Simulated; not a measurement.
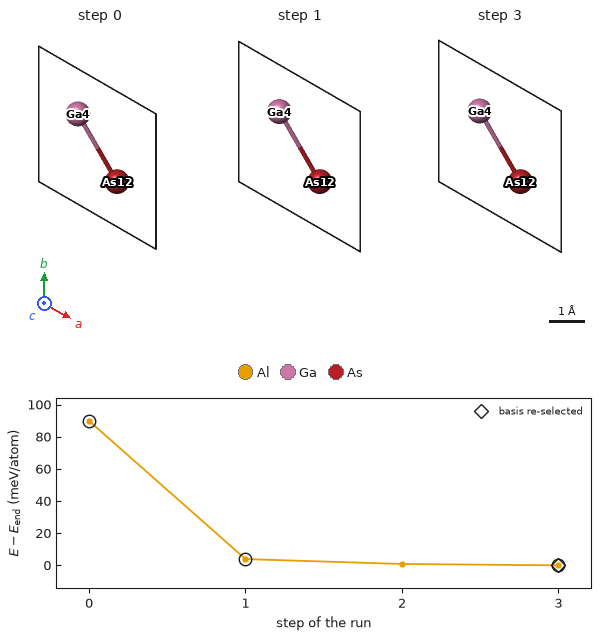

Frames of a relaxation of solid AlGa2As3 (a generated structure, set up in P6_3mc) (coarse preliminary run), marked on the history of the run. The picture is a ball-and-stick view of the cell of the calculation, seen along the c axis.

The calculation used DFT PBE, scalar-relativistic, plane waves, PAW. (plane-wave cutoff 420 eV; k-point mesh 6 × 6 × 1; occupations gaussian; smearing width 0.1 eV; no spin polarisation; cell and atoms relaxed; force threshold 0.04 eV/Å; at most 70 steps)

What happens along the run?

The energy falls by 89.9 meV per atom in 2 accepted moves (3 points after the start). The largest force component goes from 0.1 to 0.017 eV/Å. Pressure: 11.17 GPa at the start and 0.37 GPa at the end. The SCF was repeated once at an unchanged geometry on a basis and grid sized afresh for the cell, which shifted the energy by 0.8 meV per atom at most. The largest moves relative to the cell, 0.009 Å, are those of As atoms. Largest moves by element: As 0.009 Å, Al 0.009 Å, Ga 0.004 Å. Cell: a = b 3.872 → 4.041 Å (+4.4 %), c 19.155 → 19.939 Å (+4.1 %). Volume +13.4 %. Some distances before and after: As–Ga 2.376 → 2.479 Å, As–Ga 2.388 → 2.491 Å, Al–As 2.388 → 2.488 Å, Al–As 2.376 → 2.473 Å. The space group stays P6_3mc (No. 186). The run took 82 s on 1 thread of Arm Neoverse V2 (shared host), peak memory 0.55 GiB. Energy changes below include the shifts from bases selected anew. From step 0 to 1: volume +11.0 %, energy −86.0 meV per atom. From step 1 to 3: volume +2.1 %, energy −3.9 meV per atom.
